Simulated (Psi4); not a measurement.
**Property calculation, with input and output: N₂H₅ (charge +1)**

The run: property calculation of N₂H₅, charge +1, SMILES N[NH3+]. Method and program: wB97M-V/cc-pVTZ, RKS (Psi4 1.11).

The geometry comes from this level: GFN2-xTB.

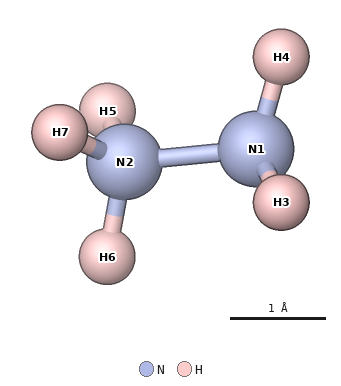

**Figure 1.** The structure as given in the input (ball-and-stick view, seen at a tilt; atoms are numbered from 1 in the order of the input).

### Input (calc.in)
```
memory 1.6 GB

molecule {
  1 1
  N     -0.438190    -0.751510     0.037660
  N      0.122150     0.559720    -0.036280
  H     -0.219510    -1.215240     0.914850
  H     -0.152390    -1.337080    -0.741980
  H     -0.205920     0.998530    -0.915880
  H     -0.267800     1.119300     0.743960
  H      1.161650     0.626280    -0.002340
  symmetry c1
}

set {
  basis cc-pVTZ
  puream true
  scf_type df
  dft_radial_points 99
  dft_spherical_points 590
  df_basis_scf def2-universal-jkfit
}

E, wfn = energy('wb97m-v', return_wfn=True)
oeprop(wfn, 'DIPOLE', 'QUADRUPOLE', 'MULLIKEN_CHARGES', 'LOWDIN_CHARGES', title='WB97M-V')
```

Machine: 1 thread of Intel Xeon (Sapphire Rapids), 64 GiB of memory available, shared host.

Launch command:
```bash
psi4 -i calc.in -o calc.out -n 1
```

### Log
```
Psi4 1.11 release

   => Loading Basis Set <=

    Name: CC-PVTZ
    Role: ORBITAL
    Keyword: BASIS

         ---------------------------------------------------------
                                   SCF
                              RKS Reference
                        1 Threads,   1525 MiB Core
         ---------------------------------------------------------

  ==> Geometry <==

    Molecular point group: c1
    Full point group: C1

    Geometry (in Angstrom), charge = 1, multiplicity = 1:

       Center              X                  Y                   Z               Mass
    ------------   -----------------  -----------------  -----------------  -----------------
         N           -0.313905097215    -0.676087449018     0.037117611827    14.003074004430
         N            0.246434902785     0.635142550982    -0.036822388173    14.003074004430
         H           -0.095225097215    -1.139817449018     0.914307611827     1.007825032230
         H           -0.028105097215    -1.261657449018    -0.742522388173     1.007825032230
         H           -0.081635097215     1.073952550982    -0.916422388173     1.007825032230
         H           -0.143515097215     1.194722550982     0.743417611827     1.007825032230
         H            1.285934902785     0.701702550982    -0.002882388173     1.007825032230

  Running in c1 symmetry.

  Rotational constants: A =      3.70985  B =      0.76473  C =      0.73037 [cm^-1]
  Rotational constants: A = 111218.46622  B =  22926.11582  C =  21895.84441 [MHz]
  Nuclear repulsion =   47.739114343363319

  Charge       = 1
  Multiplicity = 1
  Electrons    = 18
  Nalpha       = 9
  Nbeta        = 9

  ==> Algorithm <==

  SCF Algorithm Type is DF.
  DIIS enabled.
  MOM disabled.
  Fractional occupation disabled.
  Guess Type is SAD.
  Energy threshold   = 1.00e-06
  Density threshold  = 1.00e-06
  Integral threshold = 1.00e-12

  ==> Primary Basis <==

  Basis Set: CC-PVTZ
    Blend: CC-PVTZ
    Number of shells: 50
    Number of basis functions: 130
    Number of Cartesian functions: 145
    Spherical Harmonics?: true
    Max angular momentum: 3

  ==> DFT Potential <==

   => LibXC <=

    Version 7.1.2

   => Composite Functional: WB97M-V <=

    wB97M-V Hyb-GGA Exchange-Correlation Functional

    Deriv               =              1
    GGA                 =           TRUE
    Meta                =           TRUE

    Exchange Hybrid     =           TRUE
    MP2 Hybrid          =          FALSE

   => Exchange-Correlation Functionals <=

    1.0000   wB97M-V exchange-correlation functional

   => Exact (HF) Exchange <=

    0.8500            HF,LR [omega = 0.3000]
    0.1500               HF

   => LibXC Density Thresholds  <==

    XC_HYB_MGGA_XC_WB97M_V:  1.00E-13

   => VV10 Non-Local Parameters <=

    VV10 B              =     6.0000E+00
    VV10 C              =     1.0000E-02

   => Molecular Quadrature <=

    Radial Scheme          =       TREUTLER
    Pruning Scheme         =           NONE
    Nuclear Scheme         =       TREUTLER

    Blocking Scheme        =         OCTREE
    BS radius alpha        =              1
    Pruning alpha          =              1
    Radial Points          =             99
    Spherical Points       =            590
    Total Points           =         390027
    Total Blocks           =           2804
    Max Points             =            256
    Max Functions          =            130
    Weights Tolerance      =       1.00E-15

   => Loading Basis Set <=

    Name: DEF2-UNIVERSAL-JKFIT
    Role: JKFIT
    Keyword: DF_BASIS_SCF

  ==> Integral Setup <==

  DFHelper Memory: AOs need 0.096 GiB; user supplied 0.096 GiB.
  SCF_SUBTYPE=INCORE selected. In-core MEM_DF algorithm will be used.
  Using in-core AOs.

  ==> MemDFJK: Density-Fitted J/K Matrices <==

    J tasked:                   Yes
    K tasked:                   Yes
    wK tasked:                  Yes
    Omega:                3.000E-01
    Memory [MiB]:                98
    Algorithm:                 Core
    Schwarz Cutoff:           1E-12
    Mask sparsity (%):       0.0000
    Fitting Condition:        1E-10

   => Auxiliary Basis Set <=

  Basis Set: DEF2-UNIVERSAL-JKFIT
    Blend: DEF2-UNIVERSAL-JKFIT
    Number of shells: 80
    Number of basis functions: 244
    Number of Cartesian functions: 286
    Spherical Harmonics?: true
    Max angular momentum: 4

  Cached 25.0% of DFT collocation blocks in 0.833 [GiB].

  Minimum eigenvalue in the overlap matrix is 1.0712383472E-03.
  Reciprocal condition number of the overlap matrix is 1.5094158702E-04.
    Using symmetric orthogonalization.

  ==> Pre-Iterations <==

  SCF Guess: Superposition of Atomic Densities via on-the-fly atomic UHF (no occupation information).

   -------------------------
    Irrep   Nso     Nmo
   -------------------------
     A        130     130
   -------------------------
    Total     130     130
   -------------------------

  ==> Iterations <==

                           Total Energy        Delta E     RMS |[F,P]|

   @DF-RKS iter SAD:  -112.13395171126874   -1.12134e+02   0.00000e+00
   @DF-RKS iter   1:  -112.10505727048562    2.88944e-02   3.51776e-03 ADIIS/DIIS
   @DF-RKS iter   2:  -112.15355053352789   -4.84933e-02   2.65545e-03 ADIIS/DIIS
   @DF-RKS iter   3:  -112.19866515021175   -4.51146e-02   3.05194e-04 ADIIS/DIIS
   @DF-RKS iter   4:  -112.19943168807889   -7.66538e-04   8.72278e-05 DIIS
   @DF-RKS iter   5:  -112.19949028888942   -5.86008e-05   3.93906e-05 DIIS
   @DF-RKS iter   6:  -112.19950117120084   -1.08823e-05   5.95262e-06 DIIS
   @DF-RKS iter   7:  -112.19950196373925   -7.92538e-07   1.35817e-06 DIIS
   @DF-RKS iter   8:  -112.19950203023588   -6.64966e-08   3.09127e-07 DIIS
  Energy and wave function converged.

  ==> Post-Iterations <==

   Electrons on quadrature grid:
      Ntotal   =   17.9999994487 ; deviation = -5.513e-07

    Orbital Energies [Eh]
    ---------------------

    Doubly Occupied:

       1A    -14.891757     2A    -14.768901     3A     -1.402988
       4A     -1.177635     5A     -0.942903     6A     -0.929837
       7A     -0.872766     8A     -0.796735     9A     -0.613111

    Virtual:

      10A     -0.145590    11A     -0.090843    12A     -0.078752
      13A     -0.074353    14A     -0.015696    15A      0.019980
      16A      0.129490    17A      0.151340    18A      0.196404
      19A      0.198695    20A      0.245715    21A      0.264061
      22A      0.293664    23A      0.322132    24A      0.347627
      25A      0.390085    26A      0.405150    27A      0.429760
      28A      0.452298    29A      0.495137    30A      0.669595
      31A      0.696721    32A      0.712871    33A      0.752774
      34A      0.825088    35A      0.876744    36A      0.987045
      37A      0.989990    38A      1.015793    39A      1.029452
      40A      1.082660    41A      1.105172    42A      1.161651
      43A      1.186764    44A      1.204490    45A      1.257558
      46A      1.306773    47A      1.309637    48A      1.389352
      49A      1.443716    50A      1.484139    51A      1.545899
      52A      1.679244    53A      1.710827    54A      2.022152
      55A      2.074540    56A      2.284756    57A      2.321922
      58A      2.387402    59A      2.783844    60A      2.880509
      61A      2.905306    62A      2.910052    63A      2.928064
      64A      2.948434    65A      2.977961    66A      2.995540
      67A      3.020943    68A      3.028609    69A      3.114868
      70A      3.117751    71A      3.130417    72A      3.174907
      73A      3.192315    74A      3.221259    75A      3.282066
      76A      3.315733    77A      3.332281    78A      3.451048
      79A      3.465923    80A      3.466960    81A      3.551527
      82A      3.603471    83A      3.619702    84A      3.638565
      85A      3.673951    86A      3.691312    87A      3.792353
      88A      3.852473    89A      3.900582    90A      3.908662
      91A      3.948002    92A      3.974769    93A      3.978137
      94A      4.051509    95A      4.066265    96A      4.089681
      97A      4.099256    98A      4.162538    99A      4.234375
     100A      4.287462   101A      4.453067   102A      4.536219
     103A      4.571499   104A      4.640565   105A      4.742680
     106A      4.791608   107A      4.796639   108A      5.028698
     109A      5.092139   110A      5.146064   111A      5.167986
     112A      5.313454   113A      5.313579   114A      5.440474
     115A      5.489579   116A      5.541348   117A      5.562513
     118A      5.564880   119A      5.633796   120A      5.698635
     121A      5.757500   122A      5.817195   123A      5.852899
     124A      6.028490   125A      6.326148   126A      6.486399
     127A      6.498298   128A      6.613345   129A     11.888356
     130A     13.480940

    Final Occupation by Irrep:
              A
    DOCC [     9 ]
    NA   [     9 ]
    NB   [     9 ]

  @DF-RKS Final Energy:  -112.19950203023588

   => Energetics <=

    Nuclear Repulsion Energy =             47.7391143433633189
    One-Electron Energy =                -240.3709819484028571
    Two-Electron Energy =                  91.1660257186117207
    DFT Exchange-Correlation Energy =     -10.8072964978486485
    Empirical Dispersion Energy =           0.0000000000000000
    VV10 Nonlocal Energy =                  0.0736363540405878
    Total Energy =                       -112.1995020302358768

Computation Completed

Properties will be evaluated at   0.000000,   0.000000,   0.000000 [a0]

Properties computed using the SCF density matrix

 Multipole Moments:

 ------------------------------------------------------------------------------------
     Multipole            Electronic (a.u.)      Nuclear  (a.u.)        Total (a.u.)
 ------------------------------------------------------------------------------------

 L = 1.  Multiply by 2.5417464519 to convert [e a0] to [Debye]
 Dipole X            :         -0.0463526            0.8790310            0.8326783
 Dipole Y            :          0.2313715            0.5334479            0.7648194
 Dipole Z            :         -0.0187580           -0.0038463           -0.0226043
 Magnitude           :                                                    1.1308461

 ------------------------------------------------------------------------------------

	total time  =         84 seconds =       1.40 minutes

Properties will be evaluated at   0.000000,   0.000000,   0.000000 [a0]

Properties computed using the WB97M-V density matrix

 Multipole Moments:

 ------------------------------------------------------------------------------------
     Multipole            Electronic (a.u.)      Nuclear  (a.u.)        Total (a.u.)
 ------------------------------------------------------------------------------------

 L = 1.  Multiply by 2.5417464519 to convert [e a0] to [Debye]
 Dipole X            :         -0.0463526            0.8790310            0.8326783
 Dipole Y            :          0.2313715            0.5334479            0.7648194
 Dipole Z            :         -0.0187580           -0.0038463           -0.0226043
 Magnitude           :                                                    1.1308461

 L = 2.  Multiply by 1.3450342976 to convert [e a0^2] to [Debye ang]
 Quadrupole XX       :        -18.6175248           10.0190265           -8.5984983
 Quadrupole XY       :        -11.8410152           12.0289505            0.1879354
 Quadrupole XZ       :          0.7627199           -0.8815618           -0.1188419
 Quadrupole YY       :        -46.6061191           42.8084537           -3.7976654
 Quadrupole YZ       :          1.7841361           -1.9381931           -0.1540570
 Quadrupole ZZ       :        -15.9898368            9.9952004           -5.9946363
 Traceless XX        :          8.4536354          -10.9218671           -2.4682316
 Traceless YY        :        -19.5349589           21.8675602            2.3326013
 Traceless ZZ        :         11.0813235          -10.9456931            0.1356304

 ------------------------------------------------------------------------------------
  Mulliken Charges: (a.u.)
   Center  Symbol    Alpha    Beta     Spin     Total
       1     N     3.60762  3.60762  0.00000 -0.21524
       2     N     3.44424  3.44424  0.00000  0.11152
       3     H     0.39627  0.39627  0.00000  0.20746
       4     H     0.39628  0.39628  0.00000  0.20744
       5     H     0.38449  0.38449  0.00000  0.23102
       6     H     0.38452  0.38452  0.00000  0.23096
       7     H     0.38658  0.38658  0.00000  0.22684

   Total alpha =  9.00000, Total beta =  9.00000, Total charge =  1.00000

  Lowdin Charges: (a.u.)
   Center  Symbol    Alpha    Beta     Spin     Total
       1     N     3.31587  3.31587  0.00000  0.36825
       2     N     3.16825  3.16825  0.00000  0.66351
       3     H     0.53485  0.53485  0.00000 -0.06970
       4     H     0.53482  0.53482  0.00000 -0.06964
       5     H     0.47962  0.47962  0.00000  0.04076
       6     H     0.47958  0.47958  0.00000  0.04083
       7     H     0.48701  0.48701  0.00000  0.02598

  Total alpha =  9.00000, Total beta =  9.00000, Total charge =  1.00000

    Psi4 run time: 0:01:23.90
```

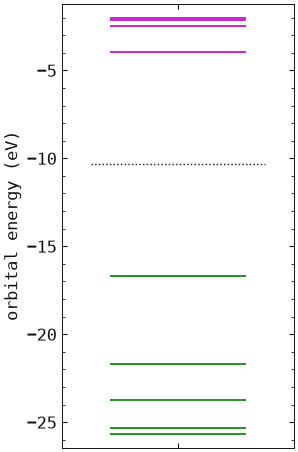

**Figure 2.** Orbital energies near the frontier; the dotted line parts filled from empty levels, and levels within 0.02 eV of each other stand side by side. Highest filled −16.68 eV, lowest empty −3.96 eV, 12.72 eV apart.

### Key numbers

| quantity | value |
| --- | --- |
| outcome | converged |
| total energy | −112.199502 hartree |
| basis functions | 130 |
| HOMO | −16.68 eV |
| LUMO | −3.96 eV |
| wall time | 85 s |
| peak memory | 1.2 GiB |
